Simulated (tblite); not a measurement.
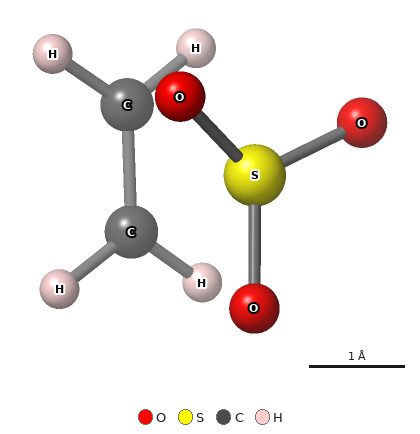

The starting structure (ball-and-stick view, seen at a tilt).

# Molecular dynamics of C2H4O3S

The run: molecular dynamics of C2H4O3S, SMILES O=S(=O)=O.C=C. Method and program: GFN2-xTB Langevin dynamics, gas phase (tblite 0.8.0).

## Input
```
{"job": {"kind": "md", "xc": "GFN2-xTB", "basis": "xTB", "temperature": 200.0, "steps": 2000}, "charge": 0, "multiplicity": 1, "parts": [{"atoms": "0-3", "charge": 0, "multiplicity": 1}, {"atoms": "4-9", "charge": 0, "multiplicity": 1}]}
O     -0.010075    -1.875246    -0.514527
S      0.258275    -0.485632    -0.635759
O     -0.847985     0.411319    -0.651678
O      1.512777     0.019757    -0.198735
C      1.299562    -0.879059    -2.645015
C      0.171266    -0.192855    -2.856302
H      2.253211    -0.388519    -2.535744
H      1.306119    -1.956675    -2.614665
H      0.166396     0.881330    -2.949893
H     -0.769506    -0.689301    -3.032378
```

The first line tells a small driver script what to run in tblite; the rest is the geometry in Å.

Launched with:
```bash
OMP_NUM_THREADS=1 python <driver script> task.json out
```

## Output
```
t/fs     T/K      E/eV
    0.0   297.4   -590.43310
   75.0   182.1   -590.31926
  150.0   155.6   -590.28822
  225.0   269.6   -590.21923
  300.0   180.1   -590.29654
  375.0   159.1   -590.24847
  450.0   173.2   -590.16961
  525.0   232.9   -590.15705
  600.0   203.2   -590.22133
  675.0   198.0   -590.23542
  750.0   171.6   -590.22552
  825.0   153.0   -590.24943
  900.0   194.5   -590.20222
  975.0   173.5   -590.19856
```

## Trajectory as extended XYZ (Å, eV, eV/Å), 14 frames, from step=0 to step=1950
```
10
Properties=species:S:1:pos:R:3:forces:R:3 step=0 time_fs=0.0 energy=-590.43310 temperature=297.4
O    -0.5441   -1.3598    1.3489   -0.0040   0.0060  -0.0020
S    -0.2757    0.0299    1.2277    0.0020  -0.0060   0.0010
O    -1.3820    0.9268    1.2118    0.0070   0.0030  -0.0070
O     0.9788    0.5352    1.6647   -0.0040  -0.0130  -0.0010
C     0.7656   -0.3636   -0.7815    0.0100  -0.0040  -0.0010
C    -0.3627    0.3226   -0.9928   -0.0090   0.0070   0.0010
H     1.7192    0.1270   -0.6723    0.0000   0.0050  -0.0030
H     0.7721   -1.4412   -0.7512    0.0100   0.0020   0.0090
H    -0.3676    1.3968   -1.0864   -0.0040  -0.0020  -0.0050
H    -1.3035   -0.1738   -1.1689   -0.0060   0.0020   0.0070
10
Properties=species:S:1:pos:R:3:forces:R:3 step=150 time_fs=75.0 energy=-590.31926 temperature=182.1
O    -0.3632   -1.3936    1.3835   -0.0400   1.1310  -0.2850
S    -0.2523    0.0415    1.2197   -0.2530  -2.5460   0.5380
O    -1.4568    0.7752    1.2885   -0.4530   0.5670  -0.1300
O     0.9627    0.6136    1.6287    0.7770   0.8060   0.1440
C     0.5856   -0.5473   -0.8212   -0.3970   0.8920  -0.2280
C    -0.2323    0.5268   -0.9128    0.0990  -0.6210  -0.3770
H     1.6286   -0.4015   -0.6361    0.3170  -0.1620   0.2050
H     0.2194   -1.5499   -0.9868    0.1040   0.1290  -0.0030
H     0.0208    1.5734   -0.8642    0.4530  -0.1670   0.1550
H    -1.2340    0.3612   -1.2387   -0.6070  -0.0290  -0.0180
10
Properties=species:S:1:pos:R:3:forces:R:3 step=300 time_fs=150.0 energy=-590.28822 temperature=155.6
O    -0.1891   -1.6392    1.3216    0.0980   0.7380  -0.3170
S    -0.2000   -0.2076    1.1854    0.0220  -0.9420   0.7640
O    -1.4632    0.4307    1.2678   -0.4510   0.1670  -0.2080
O     0.9207    0.5223    1.6532    0.3800   0.0600  -0.1930
C     0.5074   -0.5750   -0.9075   -1.8610  -0.6770  -0.6200
C    -0.2209    0.5663   -0.9254    0.9860  -0.6940   0.2360
H     1.5654   -0.6107   -0.7620    0.1860   0.0770   0.1120
H    -0.0103   -1.5470   -1.1794    0.8410   1.2140   0.3800
H     0.1996    1.5225   -0.7444    0.6870   0.5500   0.2090
H    -1.2522    0.6651   -1.1186   -0.8890  -0.4940  -0.3650
10
Properties=species:S:1:pos:R:3:forces:R:3 step=450 time_fs=225.0 energy=-590.21923 temperature=269.6
O     0.0142   -1.9490    1.0400   -0.2320   1.6460   0.0310
S    -0.1808   -0.5071    1.0773   -0.5030  -0.7540   0.2620
O    -1.5335   -0.0167    1.1882    1.0710  -0.4580  -0.3570
O     0.8650    0.3252    1.5766   -0.2300  -0.3010   0.0030
C     0.6774   -0.5639   -0.9518   -0.3760   0.6450  -0.5440
C    -0.1470    0.5168   -1.0318    0.0450  -2.2110  -0.0610
H     1.6597   -0.3940   -0.5493    0.2280  -0.2990  -0.0350
H     0.4838   -1.5454   -1.4495    0.0270   1.1250   0.6270
H    -0.0126    1.5002   -0.6948    0.7800   0.7660   0.5540
H    -1.1065    0.3855   -1.4590   -0.8100  -0.1580  -0.4810
10
Properties=species:S:1:pos:R:3:forces:R:3 step=600 time_fs=300.0 energy=-590.29654 temperature=180.1
O     0.2772   -2.0267    0.9603   -0.5640   1.0480  -0.0290
S    -0.1076   -0.6367    1.0440    0.4310  -1.1370   0.2170
O    -1.4910   -0.2932    1.0168    0.0570  -0.2690   0.2310
O     0.7982    0.2328    1.7071   -0.0460   0.1630  -0.1430
C     0.7784   -0.5047   -1.0158   -1.2800  -0.4440  -0.8280
C    -0.2158    0.4084   -0.9340    0.0020  -0.3480   0.3200
H     1.8037   -0.3977   -0.7398    0.1830   0.4970   0.1930
H     0.5768   -1.4404   -1.5477    0.0620   0.2400   0.3170
H    -0.0494    1.3634   -0.4757    0.1450   0.3030   0.0070
H    -1.2779    0.2324   -1.1842    1.0110  -0.0520  -0.2840
10
Properties=species:S:1:pos:R:3:forces:R:3 step=750 time_fs=375.0 energy=-590.24847 temperature=159.1
O     0.3784   -2.0835    0.9265   -0.2590  -0.0470  -0.0550
S    -0.1321   -0.7608    1.0915    1.8360  -1.0080  -0.4730
O    -1.5184   -0.5893    1.1135   -1.4140   0.3770   0.0050
O     0.7423    0.1577    1.7084    0.0660   0.6960   0.4460
C     0.9240   -0.5518   -0.9774    0.3790   0.2590  -0.4720
C    -0.0963    0.3022   -0.8657   -0.8720  -0.5180  -0.4680
H     1.8892   -0.3290   -0.6053    0.6690   0.4620   0.5650
H     1.0005   -1.4049   -1.6279   -0.7550  -0.3670   0.1460
H    -0.0181    1.3085   -0.4746   -0.0150  -0.3560   0.1670
H    -1.0522   -0.0059   -1.3085    0.3640   0.5020   0.1380
10
Properties=species:S:1:pos:R:3:forces:R:3 step=900 time_fs=450.0 energy=-590.16961 temperature=173.2
O     0.4148   -2.0901    0.9208   -0.9580   0.2820  -0.1120
S    -0.1776   -0.7883    1.0210    2.1390   0.3810   0.2110
O    -1.5762   -0.5690    0.9863   -0.3910  -0.4180   0.2650
O     0.6751    0.1912    1.6355   -0.8150  -0.2500  -0.1880
C     0.8692   -0.4475   -1.0276   -0.3620   0.0040  -0.7850
C    -0.3355    0.1655   -0.9573    1.0360  -0.2130  -0.7690
H     1.7806   -0.0307   -0.6905    0.4330   0.6890   0.6040
H     1.1056   -1.3088   -1.6428   -0.6590  -0.3290   0.3490
H    -0.3718    1.2194   -0.6616   -0.4130  -0.7400   0.1520
H    -1.1610   -0.3446   -1.4510   -0.0120   0.5940   0.2720
10
Properties=species:S:1:pos:R:3:forces:R:3 step=1050 time_fs=525.0 energy=-590.15705 temperature=232.9
O     0.1515   -2.1123    0.8811   -0.4800  -0.6120  -0.3180
S    -0.2868   -0.7687    0.9510    0.9760   1.0370   1.0910
O    -1.6775   -0.4441    1.0146    0.5010  -0.2600  -0.3200
O     0.6482    0.1227    1.5881   -0.8620  -0.1400  -0.2750
C     0.9263   -0.3798   -0.9102    1.5820  -1.6020  -0.8960
C    -0.3236   -0.0017   -1.1772    0.3050  -0.1740   0.7930
H     1.7079    0.2302   -0.5122   -0.0500   0.6920   0.1220
H     1.4086   -1.3570   -1.2254   -1.1660   0.9050   0.4300
H    -0.5887    1.0193   -0.9343   -0.4510  -0.2700  -0.2410
H    -1.0076   -0.7611   -1.5092   -0.3540   0.4240  -0.3870
10
Properties=species:S:1:pos:R:3:forces:R:3 step=1200 time_fs=600.0 energy=-590.22133 temperature=203.2
O    -0.0661   -2.1987    0.8237    0.2370  -1.4410  -0.2550
S    -0.3110   -0.8324    0.9632   -0.5240   2.1880   0.4020
O    -1.6612   -0.3513    0.9704    0.2860  -0.4810  -0.0650
O     0.6316    0.0023    1.6270    0.1760  -0.2610  -0.0670
C     0.9827   -0.5289   -1.0721   -0.1260  -2.0160  -0.2520
C    -0.2165    0.0320   -1.0465   -0.6300   0.8700   1.2750
H     1.8778   -0.1007   -0.6919    0.3070   0.4050   0.0770
H     1.0636   -1.5766   -1.4275    0.1620   0.8250   0.0800
H    -0.3138    1.0160   -0.5515   -0.1850  -0.4580  -0.8580
H    -1.1244   -0.4856   -1.3392    0.2970   0.3700  -0.3370
10
Properties=species:S:1:pos:R:3:forces:R:3 step=1350 time_fs=675.0 energy=-590.23542 temperature=198.0
O    -0.0564   -2.1757    0.7071    0.5690  -1.2630   0.1640
S    -0.3606   -0.8154    0.8532   -0.2840   1.3900   0.0620
O    -1.7248   -0.4590    0.7942   -0.7360   0.1510  -0.3340
O     0.4859    0.1032    1.5244    0.4520  -0.3360   0.3240
C     0.7759   -0.6758   -1.0318   -0.6420   0.1120  -1.3850
C    -0.0490    0.3719   -1.1260   -0.7650   1.1820   0.2870
H     1.6623   -0.6066   -0.4443    0.3500  -0.3040   0.0090
H     0.5887   -1.4741   -1.7654    0.4760   0.0400   0.8190
H     0.1236    1.3073   -0.5451   -0.2130  -0.9040  -0.5440
H    -0.9343    0.3887   -1.7971    0.7940  -0.0670   0.5990
10
Properties=species:S:1:pos:R:3:forces:R:3 step=1500 time_fs=750.0 energy=-590.22552 temperature=171.6
O     0.0247   -2.1610    0.6615   -0.7120   1.4440   0.3390
S    -0.4618   -0.8010    0.8034   -0.3460  -0.5750  -0.1690
O    -1.8409   -0.4888    0.5610    0.3970  -0.7450   0.0670
O     0.2106    0.1209    1.6526    0.4290  -0.3630  -0.1890
C     0.6656   -0.5567   -1.1133    0.3740   0.3610  -0.5280
C    -0.2449    0.4158   -1.1009   -1.3570   0.9250  -0.3400
H     1.6116   -0.3255   -0.6110   -0.3040  -0.7460  -0.4070
H     0.4923   -1.3772   -1.8248    0.5670   0.1670   0.8450
H    -0.1343    1.3664   -0.5913    0.2170  -0.2450   0.1090
H    -1.2049    0.3768   -1.6491    0.7340  -0.2230   0.2730
10
Properties=species:S:1:pos:R:3:forces:R:3 step=1650 time_fs=825.0 energy=-590.24943 temperature=153.0
O    -0.0442   -2.2454    0.7214   -0.3980   1.2280   0.0340
S    -0.5609   -0.9018    0.8198    1.6760  -1.1000  -0.5430
O    -1.9303   -0.6919    0.6238   -1.4730  -0.0290  -0.1760
O     0.1640    0.0820    1.5277    0.3960   0.0700   0.6030
C     0.6968   -0.4750   -1.1471    0.5980  -0.7040   0.1720
C    -0.3571    0.3225   -1.0637   -1.3210  -0.4860  -0.4940
H     1.5580   -0.2070   -0.5233   -0.1750  -0.4780  -0.5700
H     0.7293   -1.3572   -1.8331    0.1080   0.9640   0.8330
H    -0.4534    1.1830   -0.4592    0.4420   0.6920   0.4470
H    -1.2778    0.1476   -1.6050    0.1470  -0.1570  -0.3060
10
Properties=species:S:1:pos:R:3:forces:R:3 step=1800 time_fs=900.0 energy=-590.20222 temperature=194.5
O    -0.0918   -2.3064    0.6709   -0.1520   1.2490   0.2280
S    -0.6504   -0.9841    0.8528    0.8000  -2.1670  -1.5700
O    -2.0420   -0.8843    0.7237   -1.3510   0.2470  -0.1980
O     0.0379   -0.0059    1.5703    1.0140   0.9280   0.9210
C     0.3802   -0.6350   -1.2688   -1.7770  -0.5270  -0.8880
C    -0.5024    0.3739   -1.0590    1.2490  -0.6090   0.7740
H     1.4151   -0.5919   -0.9692   -0.1860   0.0140   0.0360
H     0.0741   -1.5003   -1.9306    0.5160   0.9450   0.9930
H    -0.0881    1.2114   -0.4977   -0.5610   0.0290  -0.2160
H    -1.5408    0.4100   -1.3696    0.4480  -0.1090  -0.0790
10
Properties=species:S:1:pos:R:3:forces:R:3 step=1950 time_fs=975.0 energy=-590.19856 temperature=173.5
O     0.0488   -2.3461    0.7333    0.3770   0.4580   0.4610
S    -0.5428   -1.0602    0.9130   -2.5470  -0.5940  -1.8170
O    -1.9832   -1.0138    0.7485    1.3320  -0.0380   0.2510
O     0.0567    0.0253    1.5683    0.9190   0.3470   0.5670
C     0.3295   -0.7087   -1.1954   -0.0860  -1.1270  -0.5190
C    -0.5972    0.2385   -1.1539   -0.6860   0.0910  -0.0040
H     1.3140   -0.5700   -0.8669    1.1310   0.4080   0.5510
H     0.2462   -1.6664   -1.7385   -0.4360   0.6470   0.4150
H    -0.4093    1.2404   -0.7393   -0.2750  -0.7630  -0.1950
H    -1.5650   -0.0097   -1.5999    0.2740   0.5720   0.2900
```

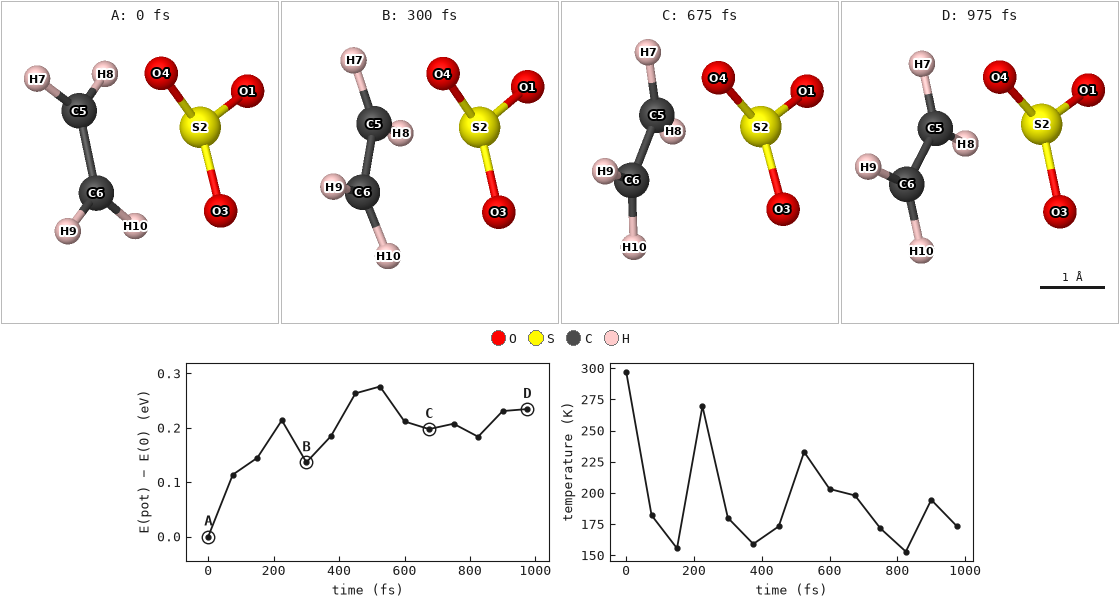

Frames of the molecular dynamics (ball-and-stick, seen at a tilt) above the curves, on which the letters mark them. The trajectory kept here has 14 frames over 975 fs. The temperature starts at 297 K, ranges from 153 to 297 K and averages 190 K over the second half. The potential energy ends 0.235 eV above its first value. After an unweighted best fit of the last frame on the first, the root-mean-square displacement is 0.55 Å.

## Results in brief

```csv
quantity,value
outcome,finished
mean temperature over the second half,190 K
trajectory,"14 frames kept, 975 fs"
hardware,"1 CPU thread, shared host"
wall time,14 s
peak memory,0.18 GiB
```

Hardware used: one thread of Arm Neoverse N1. The machine was shared with other jobs.
